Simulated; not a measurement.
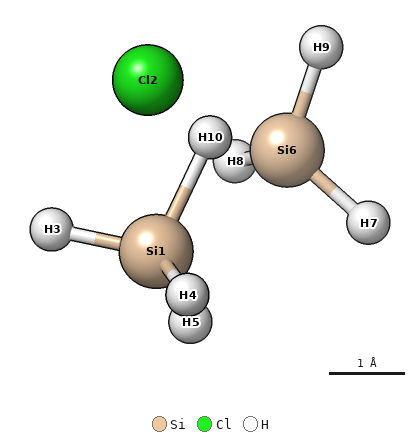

Figure 1. The starting structure (ball-and-stick view, seen at a tilt; atoms are numbered from 1 in the order of the input).

**Si2H7Cl: molecular dynamics (part 1 of 5)**

The run: molecular dynamics of Si2H7Cl. Method and program: RKS B3LYP/6-31G*.

It belongs to a series of runs on one base structure; here: dynamics from the highest image of the converged band. Figures and captions count atoms from 1; the log counts them from 0 in places.

**Log**
```
Engine: dft, aarch64-unknown-linux-gnu
Functional definition: B3LYP
  parameter a0 = 0.2
  parameter ax = 0.72
  parameter ac = 0.81
  exchange = (1 - a0 - ax)*slater_x + ax*b88_x + a0*exact_x
  correlation = (1 - ac)*vwn_rpa_c + ac*lyp_c
771 factors; integrals over basis functions are off by at most 7.5e-4 eV
mean field evaluation 1: about -28388.7859 eV, gradient 1.8e1 eV
mean field evaluation 2: about -28386.5738 eV, gradient 3.2e1 eV
mean field evaluation 4: about -28389.9267 eV, gradient 8.3e-1 eV
mean field evaluation 8: about -28389.9430 eV, gradient 1.0e-2 eV
mean field -28389.94304297 eV, -1043.3111634346 hartree, gradient 3.9e-5 eV, S^2 0.000000; 0 other end points of the search recorded, 0 dependent functions left out
the calculation of the forces begins
reference -28389.94331636 eV, -1043.3111734813 hartree; 26, 26 occupied and 45, 45 virtual orbitals, 771 factors
md step     0: t =     0.00 fs  T =   300.0 K  F+E_penalty+E_count = -28389.94304297 eV  E_kin = 0.310224 eV  conserved = -28389.63281897 eV  (22 SCF iters)
these checks for a lower state are left out or cut short: starts, cluster_reference, orbital_swaps, neighbouring_geometries, increment
771 factors; integrals over basis functions are off by at most 7.6e-4 eV
mean field evaluation 16: about -28389.9391 eV, gradient 1.9e-3 eV
mean field -28389.93908242 eV, -1043.3110178872 hartree, gradient 1.5e-5 eV, S^2 0.000000; 0 other end points of the search recorded, 0 dependent functions left out
the calculation of the forces begins
reference -28389.93935575 eV, -1043.3110279319 hartree; 26, 26 occupied and 45, 45 virtual orbitals, 771 factors
md step     1: t =     0.50 fs  T =   296.2 K  F+E_penalty+E_count = -28389.93908242 eV  E_kin = 0.306294 eV  conserved = -28389.63278832 eV  (23 SCF iters)
[... from here on the SCF iterations and repeated set-up lines of each step are left out, up to the last step ...]
md step     2: t =     1.00 fs  T =   285.4 K  F+E_penalty+E_count = -28389.92778456 eV  E_kin = 0.295099 eV  conserved = -28389.63268596 eV  (23 SCF iters)
md step     3: t =     1.50 fs  T =   269.1 K  F+E_penalty+E_count = -28389.91079600 eV  E_kin = 0.278268 eV  conserved = -28389.63252797 eV  (23 SCF iters)
md step     4: t =     2.00 fs  T =   249.8 K  F+E_penalty+E_count = -28389.89063210 eV  E_kin = 0.258290 eV  conserved = -28389.63234205 eV  (23 SCF iters)
md step     5: t =     2.50 fs  T =   230.2 K  F+E_penalty+E_count = -28389.87023890 eV  E_kin = 0.238076 eV  conserved = -28389.63216258 eV  (22 SCF iters)
md step     6: t =     3.00 fs  T =   213.2 K  F+E_penalty+E_count = -28389.85245616 eV  E_kin = 0.220433 eV  conserved = -28389.63202279 eV  (23 SCF iters)
md step     7: t =     3.50 fs  T =   200.7 K  F+E_penalty+E_count = -28389.83949636 eV  E_kin = 0.207549 eV  conserved = -28389.63194699 eV  (23 SCF iters)
md step     8: t =     4.00 fs  T =   194.0 K  F+E_penalty+E_count = -28389.83256437 eV  E_kin = 0.200620 eV  conserved = -28389.63194439 eV  (23 SCF iters)
md step     9: t =     4.50 fs  T =   193.1 K  F+E_penalty+E_count = -28389.83171220 eV  E_kin = 0.199705 eV  conserved = -28389.63200697 eV  (23 SCF iters)
md step    10: t =     5.00 fs  T =   197.1 K  F+E_penalty+E_count = -28389.83595522 eV  E_kin = 0.203841 eV  conserved = -28389.63211419 eV  (23 SCF iters)
md step    11: t =     5.50 fs  T =   204.4 K  F+E_penalty+E_count = -28389.84359232 eV  E_kin = 0.211353 eV  conserved = -28389.63223891 eV  (23 SCF iters)
md step    12: t =     6.00 fs  T =   213.0 K  F+E_penalty+E_count = -28389.85262900 eV  E_kin = 0.220274 eV  conserved = -28389.63235512 eV  (23 SCF iters)
md step    13: t =     6.50 fs  T =   221.2 K  F+E_penalty+E_count = -28389.86119096 eV  E_kin = 0.228749 eV  conserved = -28389.63244227 eV  (23 SCF iters)
md step    14: t =     7.00 fs  T =   227.6 K  F+E_penalty+E_count = -28389.86785445 eV  E_kin = 0.235366 eV  conserved = -28389.63248823 eV  (23 SCF iters)
md step    15: t =     7.50 fs  T =   231.5 K  F+E_penalty+E_count = -28389.87185637 eV  E_kin = 0.239369 eV  conserved = -28389.63248706 eV  (23 SCF iters)
md step    16: t =     8.00 fs  T =   232.8 K  F+E_penalty+E_count = -28389.87319173 eV  E_kin = 0.240752 eV  conserved = -28389.63243991 eV  (23 SCF iters)
md step    17: t =     8.50 fs  T =   232.3 K  F+E_penalty+E_count = -28389.87260381 eV  E_kin = 0.240251 eV  conserved = -28389.63235256 eV  (23 SCF iters)
md step    18: t =     9.00 fs  T =   231.4 K  F+E_penalty+E_count = -28389.87148330 eV  E_kin = 0.239246 eV  conserved = -28389.63223703 eV  (23 SCF iters)
md step    19: t =     9.50 fs  T =   231.7 K  F+E_penalty+E_count = -28389.87167372 eV  E_kin = 0.239563 eV  conserved = -28389.63211112 eV  (24 SCF iters)
md step    20: t =    10.00 fs  T =   235.2 K  F+E_penalty+E_count = -28389.87518977 eV  E_kin = 0.243193 eV  conserved = -28389.63199668 eV  (23 SCF iters)
md step    21: t =    10.50 fs  T =   243.7 K  F+E_penalty+E_count = -28389.88387068 eV  E_kin = 0.251955 eV  conserved = -28389.63191578 eV  (23 SCF iters)
md step    22: t =    11.00 fs  T =   258.3 K  F+E_penalty+E_count = -28389.89902125 eV  E_kin = 0.267133 eV  conserved = -28389.63188816 eV  (23 SCF iters)
md step    23: t =    11.50 fs  T =   279.7 K  F+E_penalty+E_count = -28389.92110765 eV  E_kin = 0.289182 eV  conserved = -28389.63192525 eV  (23 SCF iters)
md step    24: t =    12.00 fs  T =   307.1 K  F+E_penalty+E_count = -28389.94958923 eV  E_kin = 0.317564 eV  conserved = -28389.63202542 eV  (23 SCF iters)
md step    25: t =    12.50 fs  T =   339.2 K  F+E_penalty+E_count = -28389.98294470 eV  E_kin = 0.350770 eV  conserved = -28389.63217423 eV  (28 SCF iters)
md step    26: t =    13.00 fs  T =   373.8 K  F+E_penalty+E_count = -28390.01889878 eV  E_kin = 0.386552 eV  conserved = -28389.63234655 eV  (28 SCF iters)
md step    27: t =    13.50 fs  T =   408.4 K  F+E_penalty+E_count = -28390.05481024 eV  E_kin = 0.422297 eV  conserved = -28389.63251368 eV  (28 SCF iters)
md step    28: t =    14.00 fs  T =   440.5 K  F+E_penalty+E_count = -28390.08813154 eV  E_kin = 0.455484 eV  conserved = -28389.63264710 eV  (28 SCF iters)
md step    29: t =    14.50 fs  T =   468.2 K  F+E_penalty+E_count = -28390.11684990 eV  E_kin = 0.484124 eV  conserved = -28389.63272582 eV  (28 SCF iters)
md step    30: t =    15.00 fs  T =   490.4 K  F+E_penalty+E_count = -28390.13981574 eV  E_kin = 0.507076 eV  conserved = -28389.63273982 eV  (28 SCF iters)
md step    31: t =    15.50 fs  T =   506.9 K  F+E_penalty+E_count = -28390.15690019 eV  E_kin = 0.524208 eV  conserved = -28389.63269182 eV  (28 SCF iters)
md step    32: t =    16.00 fs  T =   518.7 K  F+E_penalty+E_count = -28390.16895371 eV  E_kin = 0.536358 eV  conserved = -28389.63259574 eV  (28 SCF iters)
md step    33: t =    16.50 fs  T =   527.1 K  F+E_penalty+E_count = -28390.17758121 eV  E_kin = 0.545107 eV  conserved = -28389.63247463 eV  (28 SCF iters)
md step    34: t =    17.00 fs  T =   534.2 K  F+E_penalty+E_count = -28390.18478160 eV  E_kin = 0.552427 eV  conserved = -28389.63235449 eV  (27 SCF iters)
md step    35: t =    17.50 fs  T =   541.8 K  F+E_penalty+E_count = -28390.19254022 eV  E_kin = 0.560282 eV  conserved = -28389.63225789 eV  (28 SCF iters)
md step    36: t =    18.00 fs  T =   551.5 K  F+E_penalty+E_count = -28390.20247387 eV  E_kin = 0.570275 eV  conserved = -28389.63219896 eV  (28 SCF iters)
md step    37: t =    18.50 fs  T =   564.2 K  F+E_penalty+E_count = -28390.21560751 eV  E_kin = 0.583427 eV  conserved = -28389.63218036 eV  (28 SCF iters)
md step    38: t =    19.00 fs  T =   580.3 K  F+E_penalty+E_count = -28390.23231367 eV  E_kin = 0.600116 eV  conserved = -28389.63219720 eV  (25 SCF iters)
md step    39: t =    19.50 fs  T =   599.7 K  F+E_penalty+E_count = -28390.25237670 eV  E_kin = 0.620135 eV  conserved = -28389.63224197 eV  (28 SCF iters)
md step    40: t =    20.00 fs  T =   621.6 K  F+E_penalty+E_count = -28390.27511290 eV  E_kin = 0.642806 eV  conserved = -28389.63230728 eV  (28 SCF iters)
md step    41: t =    20.50 fs  T =   645.1 K  F+E_penalty+E_count = -28390.29949322 eV  E_kin = 0.667107 eV  conserved = -28389.63238642 eV  (28 SCF iters)
md step    42: t =    21.00 fs  T =   669.0 K  F+E_penalty+E_count = -28390.32425906 eV  E_kin = 0.691787 eV  conserved = -28389.63247241 eV  (28 SCF iters)
md step    43: t =    21.50 fs  T =   691.9 K  F+E_penalty+E_count = -28390.34805823 eV  E_kin = 0.715505 eV  conserved = -28389.63255294 eV  (28 SCF iters)
md step    44: t =    22.00 fs  T =   712.7 K  F+E_penalty+E_count = -28390.36964273 eV  E_kin = 0.737031 eV  conserved = -28389.63261195 eV  (28 SCF iters)
md step    45: t =    22.50 fs  T =   730.6 K  F+E_penalty+E_count = -28390.38811878 eV  E_kin = 0.755485 eV  conserved = -28389.63263360 eV  (28 SCF iters)
md step    46: t =    23.00 fs  T =   745.2 K  F+E_penalty+E_count = -28390.40319349 eV  E_kin = 0.770587 eV  conserved = -28389.63260695 eV  (28 SCF iters)
md step    47: t =    23.50 fs  T =   757.0 K  F+E_penalty+E_count = -28390.41533709 eV  E_kin = 0.782806 eV  conserved = -28389.63253105 eV  (27 SCF iters)
md step    48: t =    24.00 fs  T =   767.2 K  F+E_penalty+E_count = -28390.42578752 eV  E_kin = 0.793370 eV  conserved = -28389.63241770 eV  (28 SCF iters)
md step    49: t =    24.50 fs  T =   777.6 K  F+E_penalty+E_count = -28390.43636685 eV  E_kin = 0.804079 eV  conserved = -28389.63228810 eV  (28 SCF iters)
md step    50: t =    25.00 fs  T =   790.1 K  F+E_penalty+E_count = -28390.44914436 eV  E_kin = 0.816975 eV  conserved = -28389.63216889 eV  (28 SCF iters)
md step    51: t =    25.50 fs  T =   806.5 K  F+E_penalty+E_count = -28390.46602035 eV  E_kin = 0.833936 eV  conserved = -28389.63208445 eV  (28 SCF iters)
md step    52: t =    26.00 fs  T =   828.1 K  F+E_penalty+E_count = -28390.48834018 eV  E_kin = 0.856288 eV  conserved = -28389.63205173 eV  (27 SCF iters)
md step    53: t =    26.50 fs  T =   855.4 K  F+E_penalty+E_count = -28390.51663339 eV  E_kin = 0.884558 eV  conserved = -28389.63207504 eV  (28 SCF iters)
md step    54: t =    27.00 fs  T =   888.1 K  F+E_penalty+E_count = -28390.55054590 eV  E_kin = 0.918400 eV  conserved = -28389.63214554 eV  (28 SCF iters)
md step    55: t =    27.50 fs  T =   925.2 K  F+E_penalty+E_count = -28390.58897551 eV  E_kin = 0.956731 eV  conserved = -28389.63224429 eV  (28 SCF iters)
md step    56: t =    28.00 fs  T =   965.1 K  F+E_penalty+E_count = -28390.63036788 eV  E_kin = 0.998021 eV  conserved = -28389.63234716 eV  (25 SCF iters)
md step    57: t =    28.50 fs  T =  1006.4 K  F+E_penalty+E_count = -28390.67309589 eV  E_kin = 1.040665 eV  conserved = -28389.63243088 eV  (28 SCF iters)
md step    58: t =    29.00 fs  T =  1047.6 K  F+E_penalty+E_count = -28390.71583142 eV  E_kin = 1.083354 eV  conserved = -28389.63247753 eV  (28 SCF iters)
md step    59: t =    29.50 fs  T =  1088.3 K  F+E_penalty+E_count = -28390.75783137 eV  E_kin = 1.125353 eV  conserved = -28389.63247794 eV  (27 SCF iters)
md step    60: t =    30.00 fs  T =  1128.2 K  F+E_penalty+E_count = -28390.79908172 eV  E_kin = 1.166647 eV  conserved = -28389.63243443 eV  (26 SCF iters)
md step    61: t =    30.50 fs  T =  1168.1 K  F+E_penalty+E_count = -28390.84026772 eV  E_kin = 1.207908 eV  conserved = -28389.63235992 eV  (27 SCF iters)
md step    62: t =    31.00 fs  T =  1209.1 K  F+E_penalty+E_count = -28390.88257492 eV  E_kin = 1.250300 eV  conserved = -28389.63227524 eV  (27 SCF iters)
md step    63: t =    31.50 fs  T =  1252.5 K  F+E_penalty+E_count = -28390.92736114 eV  E_kin = 1.295156 eV  conserved = -28389.63220476 eV  (26 SCF iters)
md step    64: t =    32.00 fs  T =  1299.3 K  F+E_penalty+E_count = -28390.97577708 eV  E_kin = 1.343607 eV  conserved = -28389.63216988 eV  (27 SCF iters)
md step    65: t =    32.50 fs  T =  1350.2 K  F+E_penalty+E_count = -28391.02844088 eV  E_kin = 1.396260 eV  conserved = -28389.63218046 eV  (27 SCF iters)
md step    66: t =    33.00 fs  T =  1405.2 K  F+E_penalty+E_count = -28391.08527662 eV  E_kin = 1.453044 eV  conserved = -28389.63223220 eV  (27 SCF iters)
md step    67: t =    33.50 fs  T =  1463.4 K  F+E_penalty+E_count = -28391.14556882 eV  E_kin = 1.513261 eV  conserved = -28389.63230811 eV  (26 SCF iters)
md step    68: t =    34.00 fs  T =  1523.9 K  F+E_penalty+E_count = -28391.20820918 eV  E_kin = 1.575823 eV  conserved = -28389.63238597 eV  (27 SCF iters)
md step    69: t =    34.50 fs  T =  1585.5 K  F+E_penalty+E_count = -28391.27202997 eV  E_kin = 1.639583 eV  conserved = -28389.63244727 eV  (27 SCF iters)
md step    70: t =    35.00 fs  T =  1647.5 K  F+E_penalty+E_count = -28391.33608558 eV  E_kin = 1.703602 eV  conserved = -28389.63248394 eV  (27 SCF iters)
md step    71: t =    35.50 fs  T =  1709.0 K  F+E_penalty+E_count = -28391.39977401 eV  E_kin = 1.767272 eV  conserved = -28389.63250170 eV  (27 SCF iters)
md step    72: t =    36.00 fs  T =  1769.9 K  F+E_penalty+E_count = -28391.46276573 eV  E_kin = 1.830251 eV  conserved = -28389.63251518 eV  (27 SCF iters)
md step    73: t =    36.50 fs  T =  1829.9 K  F+E_penalty+E_count = -28391.52480588 eV  E_kin = 1.892268 eV  conserved = -28389.63253758 eV  (27 SCF iters)
md step    74: t =    37.00 fs  T =  1888.6 K  F+E_penalty+E_count = -28391.58551876 eV  E_kin = 1.952943 eV  conserved = -28389.63257548 eV  (27 SCF iters)
md step    75: t =    37.50 fs  T =  1945.4 K  F+E_penalty+E_count = -28391.64431911 eV  E_kin = 2.011695 eV  conserved = -28389.63262411 eV  (23 SCF iters)
md step    76: t =    38.00 fs  T =  1999.7 K  F+E_penalty+E_count = -28391.70048224 eV  E_kin = 2.067811 eV  conserved = -28389.63267098 eV  (27 SCF iters)
md step    77: t =    38.50 fs  T =  2050.7 K  F+E_penalty+E_count = -28391.75332639 eV  E_kin = 2.120624 eV  conserved = -28389.63270224 eV  (26 SCF iters)
md step    78: t =    39.00 fs  T =  2098.2 K  F+E_penalty+E_count = -28391.80240897 eV  E_kin = 2.169698 eV  conserved = -28389.63271127 eV  (26 SCF iters)
md step    79: t =    39.50 fs  T =  2141.9 K  F+E_penalty+E_count = -28391.84762880 eV  E_kin = 2.214927 eV  conserved = -28389.63270180 eV  (26 SCF iters)
md step    80: t =    40.00 fs  T =  2182.1 K  F+E_penalty+E_count = -28391.88918162 eV  E_kin = 2.256497 eV  conserved = -28389.63268466 eV  (26 SCF iters)
md step    81: t =    40.50 fs  T =  2219.1 K  F+E_penalty+E_count = -28391.92739274 eV  E_kin = 2.294717 eV  conserved = -28389.63267569 eV  (26 SCF iters)
md step    82: t =    41.00 fs  T =  2253.0 K  F+E_penalty+E_count = -28391.96248799 eV  E_kin = 2.329800 eV  conserved = -28389.63268751 eV  (26 SCF iters)
md step    83: t =    41.50 fs  T =  2283.8 K  F+E_penalty+E_count = -28391.99440156 eV  E_kin = 2.361675 eV  conserved = -28389.63272678 eV  (25 SCF iters)
md step    84: t =    42.00 fs  T =  2311.1 K  F+E_penalty+E_count = -28392.02268528 eV  E_kin = 2.389895 eV  conserved = -28389.63279019 eV  (26 SCF iters)
md step    85: t =    42.50 fs  T =  2334.1 K  F+E_penalty+E_count = -28392.04655687 eV  E_kin = 2.413691 eV  conserved = -28389.63286598 eV  (24 SCF iters)
md step    86: t =    43.00 fs  T =  2352.0 K  F+E_penalty+E_count = -28392.06506981 eV  E_kin = 2.432132 eV  conserved = -28389.63293812 eV  (24 SCF iters)
md step    87: t =    43.50 fs  T =  2363.8 K  F+E_penalty+E_count = -28392.07735348 eV  E_kin = 2.444364 eV  conserved = -28389.63298995 eV  (24 SCF iters)
md step    88: t =    44.00 fs  T =  2369.1 K  F+E_penalty+E_count = -28392.08286000 eV  E_kin = 2.449851 eV  conserved = -28389.63300915 eV  (24 SCF iters)
md step    89: t =    44.50 fs  T =  2367.9 K  F+E_penalty+E_count = -28392.08154858 eV  E_kin = 2.448558 eV  conserved = -28389.63299055 eV  (24 SCF iters)
md step    90: t =    45.00 fs  T =  2360.6 K  F+E_penalty+E_count = -28392.07395662 eV  E_kin = 2.441019 eV  conserved = -28389.63293769 eV  (24 SCF iters)
md step    91: t =    45.50 fs  T =  2348.2 K  F+E_penalty+E_count = -28392.06113189 eV  E_kin = 2.428269 eV  conserved = -28389.63286277 eV  (24 SCF iters)
md step    92: t =    46.00 fs  T =  2332.2 K  F+E_penalty+E_count = -28392.04443550 eV  E_kin = 2.411652 eV  conserved = -28389.63278334 eV  (24 SCF iters)
md step    93: t =    46.50 fs  T =  2313.7 K  F+E_penalty+E_count = -28392.02526865 eV  E_kin = 2.392551 eV  conserved = -28389.63271743 eV  (24 SCF iters)
md step    94: t =    47.00 fs  T =  2294.0 K  F+E_penalty+E_count = -28392.00480503 eV  E_kin = 2.372130 eV  conserved = -28389.63267484 eV  (23 SCF iters)
md step    95: t =    47.50 fs  T =  2273.7 K  F+E_penalty+E_count = -28391.98383058 eV  E_kin = 2.351174 eV  conserved = -28389.63265608 eV  (24 SCF iters)
md step    96: t =    48.00 fs  T =  2253.3 K  F+E_penalty+E_count = -28391.96273708 eV  E_kin = 2.330085 eV  conserved = -28389.63265193 eV  (24 SCF iters)
md step    97: t =    48.50 fs  T =  2232.9 K  F+E_penalty+E_count = -28391.94166065 eV  E_kin = 2.309013 eV  conserved = -28389.63264806 eV  (23 SCF iters)
md step    98: t =    49.00 fs  T =  2212.6 K  F+E_penalty+E_count = -28391.92068497 eV  E_kin = 2.288051 eV  conserved = -28389.63263350 eV  (23 SCF iters)
md step    99: t =    49.50 fs  T =  2192.7 K  F+E_penalty+E_count = -28391.89999954 eV  E_kin = 2.267392 eV  conserved = -28389.63260793 eV  (23 SCF iters)
md step   100: t =    50.00 fs  T =  2173.3 K  F+E_penalty+E_count = -28391.87992952 eV  E_kin = 2.247352 eV  conserved = -28389.63257712 eV  (23 SCF iters)
md step   101: t =    50.50 fs  T =  2154.9 K  F+E_penalty+E_count = -28391.86085079 eV  E_kin = 2.228300 eV  conserved = -28389.63255088 eV  (23 SCF iters)
md step   102: t =    51.00 fs  T =  2137.7 K  F+E_penalty+E_count = -28391.84305219 eV  E_kin = 2.210517 eV  conserved = -28389.63253548 eV  (23 SCF iters)
md step   103: t =    51.50 fs  T =  2121.8 K  F+E_penalty+E_count = -28391.82665304 eV  E_kin = 2.194124 eV  conserved = -28389.63252883 eV  (23 SCF iters)
md step   104: t =    52.00 fs  T =  2107.3 K  F+E_penalty+E_count = -28391.81164731 eV  E_kin = 2.179128 eV  conserved = -28389.63251963 eV  (23 SCF iters)
md step   105: t =    52.50 fs  T =  2094.2 K  F+E_penalty+E_count = -28391.79807667 eV  E_kin = 2.165583 eV  conserved = -28389.63249324 eV  (23 SCF iters)
md step   106: t =    53.00 fs  T =  2082.8 K  F+E_penalty+E_count = -28391.78625306 eV  E_kin = 2.153815 eV  conserved = -28389.63243805 eV  (23 SCF iters)
md step   107: t =    53.50 fs  T =  2073.9 K  F+E_penalty+E_count = -28391.77692325 eV  E_kin = 2.144569 eV  conserved = -28389.63235459 eV  (23 SCF iters)
md step   108: t =    54.00 fs  T =  2068.5 K  F+E_penalty+E_count = -28391.77127168 eV  E_kin = 2.139017 eV  conserved = -28389.63225512 eV  (23 SCF iters)
md step   109: t =    54.50 fs  T =  2068.1 K  F+E_penalty+E_count = -28391.77073866 eV  E_kin = 2.138577 eV  conserved = -28389.63216147 eV  (23 SCF iters)
md step   110: t =    55.00 fs  T =  2073.9 K  F+E_penalty+E_count = -28391.77669261 eV  E_kin = 2.144594 eV  conserved = -28389.63209877 eV  (23 SCF iters)
md step   111: t =    55.50 fs  T =  2086.8 K  F+E_penalty+E_count = -28391.79005424 eV  E_kin = 2.157967 eV  conserved = -28389.63208703 eV  (23 SCF iters)
md step   112: t =    56.00 fs  T =  2107.0 K  F+E_penalty+E_count = -28391.81099235 eV  E_kin = 2.178857 eV  conserved = -28389.63213556 eV  (23 SCF iters)
md step   113: t =    56.50 fs  T =  2133.8 K  F+E_penalty+E_count = -28391.83878396 eV  E_kin = 2.206545 eV  conserved = -28389.63223925 eV  (23 SCF iters)
md step   114: t =    57.00 fs  T =  2165.7 K  F+E_penalty+E_count = -28391.87188659 eV  E_kin = 2.239505 eV  conserved = -28389.63238111 eV  (23 SCF iters)
md step   115: t =    57.50 fs  T =  2200.7 K  F+E_penalty+E_count = -28391.90820004 eV  E_kin = 2.275665 eV  conserved = -28389.63253495 eV  (23 SCF iters)
md step   116: t =    58.00 fs  T =  2236.6 K  F+E_penalty+E_count = -28391.94545566 eV  E_kin = 2.312782 eV  conserved = -28389.63267331 eV  (23 SCF iters)
md step   117: t =    58.50 fs  T =  2271.5 K  F+E_penalty+E_count = -28391.98163462 eV  E_kin = 2.348863 eV  conserved = -28389.63277208 eV  (23 SCF iters)
md step   118: t =    59.00 fs  T =  2304.0 K  F+E_penalty+E_count = -28392.01533010 eV  E_kin = 2.382514 eV  conserved = -28389.63281564 eV  (23 SCF iters)
md step   119: t =    59.50 fs  T =  2333.6 K  F+E_penalty+E_count = -28392.04597816 eV  E_kin = 2.413178 eV  conserved = -28389.63280039 eV  (23 SCF iters)
```

Cost: the B3LYP/6-31G* dynamics run behind this (10 atoms in its input) needed 11 min on one thread of Arm Neoverse V1, with a peak memory of 0.14 GiB. The command was `dft run input.yaml --threads 1 --pin off --max-ram 2048MiB --backend cpu --events-out ev --progress --plain --runs-dir out`. The host was shared, and the program was a development build.
